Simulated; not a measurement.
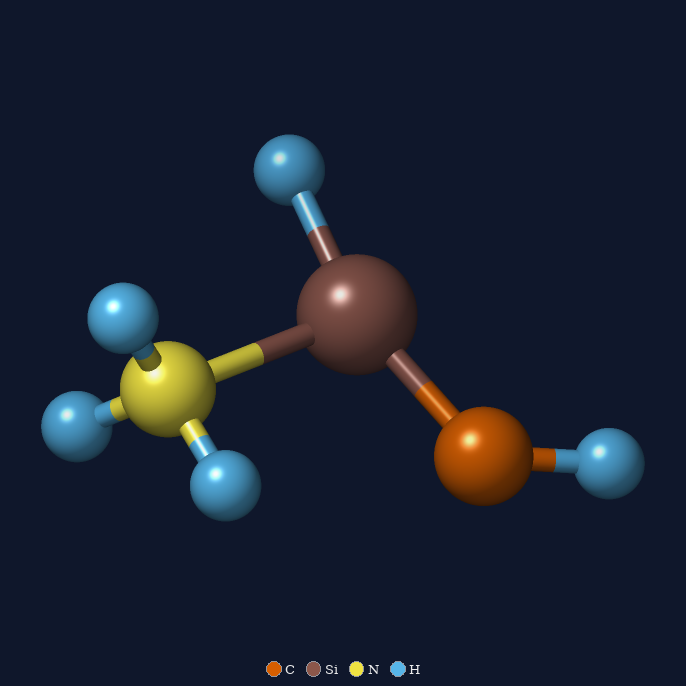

Computed geometry: PBE0-D4/def2-TZVP optimisation. No frequency run is at hand to confirm it as a minimum. Properties computed with RKS PBE0-D4/def2-TZVPP.

What does the calculation give?

The species is CH5NSi.
- HOMO energy (Kohn–Sham orbital): −5.31 eV
- LUMO energy (Kohn–Sham orbital): −0.28 eV
- HOMO–LUMO gap: 5.03 eV
- dispersion correction: −10.9 kJ/mol

The PBE0-D4/def2-TZVPP run behind this (8 atoms in its input) took 2.2 s on 2 threads of Arm Neoverse V2. The host was shared, so the time is rough. The program was a development build.
